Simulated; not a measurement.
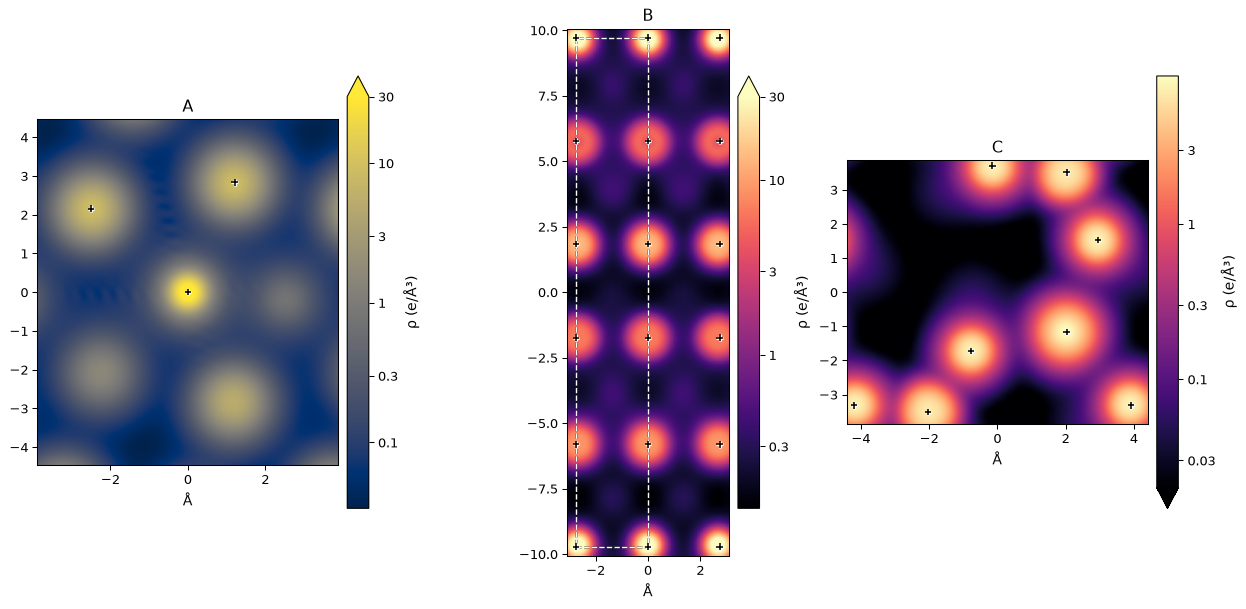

The valence pseudo-density of 3 systems, each on a plane through atoms (crosses mark nuclei in the plane).

Theory: DFT PBE, scalar-relativistic, plane waves, PAW.

System 1: CaTl4O3, the (001) plane of the conventional cell. Space group P-6; a generated structure, not necessarily the stable one.

```cif
data_structure
_symmetry_space_group_name_H-M 'P 1'
_symmetry_Int_Tables_number 1
_cell_length_a 8.1105
_cell_length_b 8.1105
_cell_length_c 3.7267
_cell_angle_alpha 90.000
_cell_angle_beta 90.000
_cell_angle_gamma 120.000
_cell_volume 212.30
loop_
_atom_site_label
_atom_site_type_symbol
_atom_site_fract_x
_atom_site_fract_y
_atom_site_fract_z
_atom_site_occupancy
Ca1 Ca 0.66667 0.33333 0.00000 1
Tl1 Tl 0.20515 0.26089 0.50000 1
Tl2 Tl 0.73911 0.94426 0.50000 1
Tl3 Tl 0.05574 0.79485 0.50000 1
Tl4 Tl 0.33333 0.66667 0.00000 1
O1 O 0.63903 0.05152 0.00000 1
O2 O 0.94848 0.58751 0.00000 1
O3 O 0.41249 0.36097 0.00000 1
```

System 2: NiMoIrPdW, the (010) plane of the conventional cell. Space group I4mm; a cell that goes back to a database of computed crystals (as listed there, or changed since), not necessarily the ambient phase; a generated structure, not necessarily the stable one; computed without spin polarisation.

```
Ni Mo Pd Ir W
1.0
     2.73992    0.00000    0.00000
     0.00000    2.73992    0.00000
     0.00000    0.00000   19.43209
Ni Mo Pd Ir W
2 2 2 2 2
Cartesian
  0.0000 0.0000 3.8598
  1.3700 1.3700 13.5758
  1.3700 1.3700 2.1224
  0.0000 0.0000 11.8384
  1.3700 1.3700 5.6959
  0.0000 0.0000 15.4120
  0.0000 0.0000 7.7614
  1.3700 1.3700 17.4774
  1.3700 1.3700 9.6313
  0.0000 0.0000 19.3474
```

System 3: Tl2Zn, the (100) plane of the conventional cell. Space group P-1; a generated structure, not necessarily the stable one.

```
Zn Tl
1.0
     5.64987   -0.01317    0.16011
    -0.18060    7.05802    0.13383
    -1.97530   -2.80461    7.91065
Zn Tl
4 8
Cartesian
  4.2156 -0.1932 3.9086
  3.4363 2.3349 3.5810
  -0.7217 4.4334 4.2960
  0.0577 1.9054 4.6236
  1.3953 -0.2827 2.7493
  1.1124 3.1604 1.9803
  3.9340 4.8844 1.5435
  4.2675 1.1987 0.8398
  2.0987 4.5229 5.4553
  2.3816 1.0798 6.2243
  -0.7735 3.0416 7.3648
  -0.4401 -0.6442 6.6611
```

### Match each panel to its system.

Panel A is system 3, Tl2Zn: the plane holds Zn and Tl. Panel B is system 2, NiMoIrPdW: the plane holds Ni, Mo, Pd, Ir and W. Panel C is system 1, CaTl4O3: the plane holds Ca, Tl and O. Ca–O (2.18 Å): ρ is about 0.42 e/Å³ halfway.

Wall-clock times: PBE cell relaxation (2 runs, 5 to 12 atoms), 35 to 97 s each on 3 to 15 threads of Intel Xeon 6975P-C (Granite Rapids); PBE single point (8 atoms), 4.5 min on one thread of Arm Neoverse V2. Launch command of the longest: `dft run input.yaml --threads 1 --pin off --max-ram 2560MiB --backend cpu --events-out ev --progress --plain --runs-dir out`. The times give a sense of scale, and aren't a controlled comparison. The hosts were shared with other jobs. The program was a development build.
